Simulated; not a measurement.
# CH4ClFSi: what the fields show

Input

```
crystal:
  periodic: [false, false, false]
  atoms:
    - {symbol: C, position_ang: [0.283431, -0.163458, -2.221399]}
    - {symbol: Cl, position_ang: [-0.134754, 1.595614, -2.277421]}
    - {symbol: F, position_ang: [0.400906, -2.255042, -0.284449]}
    - {symbol: Si, position_ang: [0.043185, -0.671317, -0.426753]}
    - {symbol: H, position_ang: [-1.376838, -0.470566, -0.041431]}
    - {symbol: H, position_ang: [0.972081, 0.102819, 0.435283]}
    - {symbol: H, position_ang: [-0.382264, -0.692536, -2.919696]}
    - {symbol: H, position_ang: [1.319419, -0.276987, -2.574286]}
basis:
  gaussian:
    orbitals: def2-TZVPD
magnetization:
  spin_polarized: false
  initial_magnetization: 0
output:
  forces: true
  orbitals: {seedname: orbitals}
hamiltonian:
  xc: pbe0
```

Command:

```sh
dft run input.yaml --threads 2 --pin off --max-ram 4350MiB --events-out events.jsonl --progress --plain --runs-dir runs
```

Geometry: r2SCAN-D4/def2-SVP.

All numbers below come from isolated molecule in a Gaussian basis; Kohn-Sham density functional theory, functional PBE0.

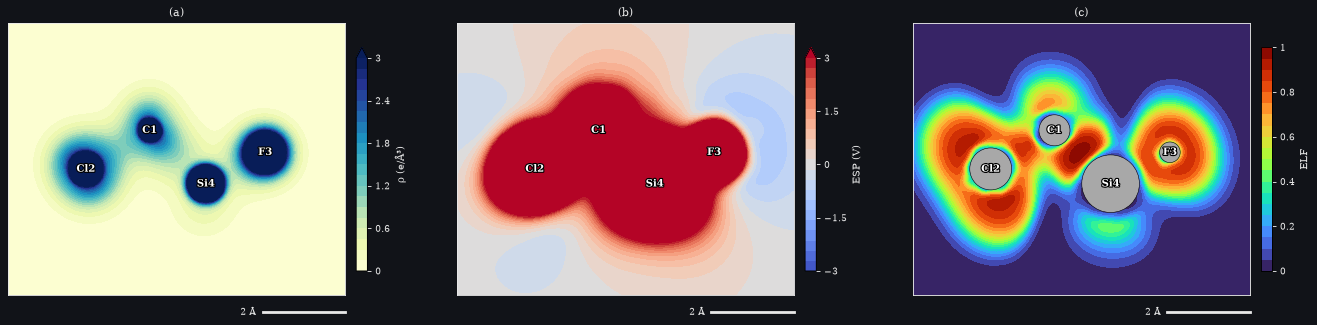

Figure 1. (a) total electron density; (b) electrostatic potential; (c) ELF on the plane of atoms Cl2, C1 and Si4. Grey discs cover the atomic cores in the ELF map.

Q: Interpret the plot.

A:
- The plane passes through C, Cl, F and Si nuclei.
- Si–F (1.63 Å): ρ is about 1.1 e/Å³ halfway; the ELF peaks at about 0.85 in the valence shell of F, 0.6 Å from its nucleus, and is about 0.40 at the midpoint.
- C–Cl (1.81 Å): the density is about 1.2 e/Å³ at the midpoint; the ELF peaks at about 0.85 between the atoms: localised, covalent bonding.
- C–Si (1.88 Å): ρ is about 0.99 e/Å³ halfway; the ELF peaks at about 1 between the atoms; a covalent bond.
- The ELF also peaks beside Cl2 and F3, away from the bonds: lone-pair regions.
- In this plane, outside the dense part of the molecule, the potential is most negative (−0.9 V) near F3.

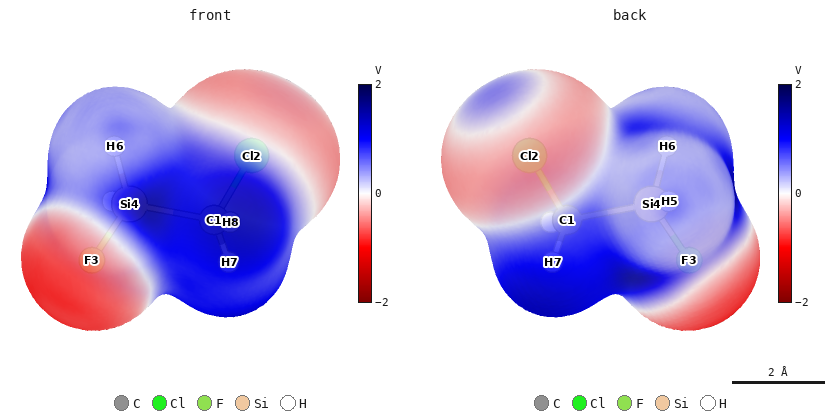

Figure 2. The electrostatic potential painted on the density surface at 0.002 e/bohr³, seen from the front and from behind; the colour scale runs from red (negative) to blue (positive).

Q: Where is the surface potential most negative and most positive?

A: The most negative region (about −0.9 V) lies over F3, the most positive (about +1.5 V) over Si4. Cl2 shows a σ-hole: about +0.5 V at the tip opposite its bond, against about −0.3 V on its flanks.

Q: What dipole moment does the calculation give?

A: Its dipole moment is 0.57 D.

Run time: the run behind this (8 atoms in its input) took 14 s of wall time on 2 threads of Intel Xeon at 2.5 GHz (Skylake/Cascade Lake). The host was shared, and the program was a development build.
